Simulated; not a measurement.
## Electronic structure of BrClFGeHO···HF in real space

```xyz
8

Ge    0.2795    0.3594   -0.4810
F    -0.9821    0.1574    2.1076
F     1.1580    0.2021   -1.9562
Cl   -1.4662    1.5153   -0.9095
O    -0.0049   -1.2870    0.0203
H    -0.4707   -1.2946    0.8712
Br    1.7218    1.5784    0.9649
H    -0.3382    0.6696    2.5359
```

Not at a stationary point (largest force 0.7 eV/Å).

Level of theory: RKS B3LYP-D4/def2-SVP.

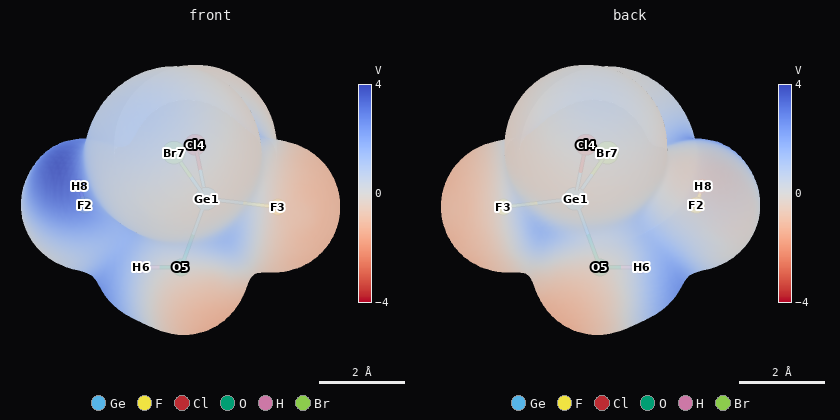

Figure 1. The molecular electrostatic potential painted on the density surface at 0.002 e/bohr³, seen from the front and from behind; red is negative and blue positive.

### Where is the surface potential most negative and most positive?

The most negative region (about −1.2 V, or −28 kcal/mol for a unit charge) lies over O5, the most positive (about +3.6 V, or +83 kcal/mol for a unit charge) over H8. Cl4 shows a σ-hole: about +0.4 V, or +9 kcal/mol for a unit charge at the tip opposite its bond, against about −0.2 V on its flanks. O5 is a likely acceptor of a hydrogen bond.

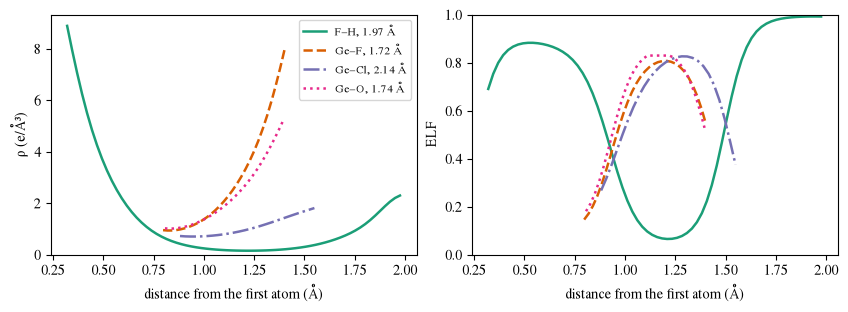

Figure 2. Electron density and electron localisation function along straight lines between neighbouring atoms. The curves leave out the atomic cores.

### What can be read from the curves?

F2···H6 (1.97 Å): the density falls to about 0.15 e/Å³ on the way; the ELF dips to about 0.05 between them (a closed-shell contact with the geometry of a hydrogen bond).
Ge–F (1.72 Å): ρ is about 0.95 e/Å³ halfway; the ELF peaks at about 0.80 in the valence shell of F, 0.5 Å from its nucleus, and is about 0.25 at the midpoint.
Ge–Cl (2.14 Å): ρ at the midpoint is about 0.76 e/Å³; the ELF peaks at about 0.85 in the valence shell of Cl, 0.9 Å from its nucleus, and is about 0.65 at the midpoint.
Ge–O (1.74 Å): ρ is about 1 e/Å³ halfway; the ELF peaks at about 0.85 in the valence shell of O, 0.6 Å from its nucleus, and is about 0.30 at the midpoint.

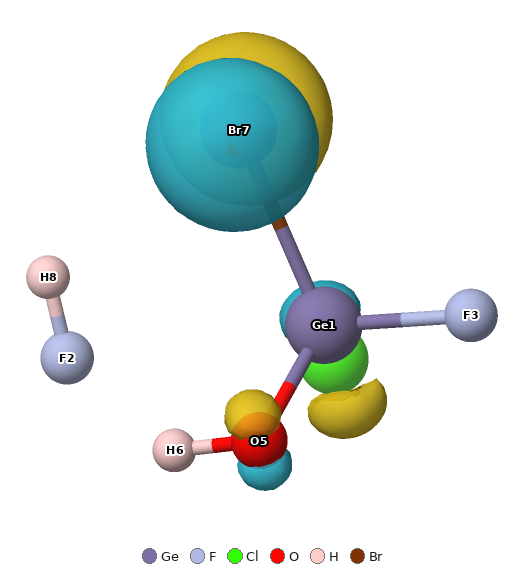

Figure 3. The HOMO at ±0.2 Å⁻³ᐟ² (yellow and cyan are the two phases), seen at a tilt.

### Describe this orbital and give its energy.

By Hirshfeld shares it lies mainly on Br7 (about 80 %) and Cl4 (about 10 %); largely a lone pair of Br7. Its energy is −8.65 eV.

The B3LYP-D4/def2-SVP relaxation behind this (8 atoms in its input) needed 52 s (wall time) on 4 threads of Arm Neoverse V1, with a peak memory of 0.42 GiB. The command was `dft run input.yaml --threads 4 --pin off --max-ram 5120MiB --backend cpu --events-out ev --progress --plain --runs-dir out`. The host was shared, so the time is rough. The program was a development build.
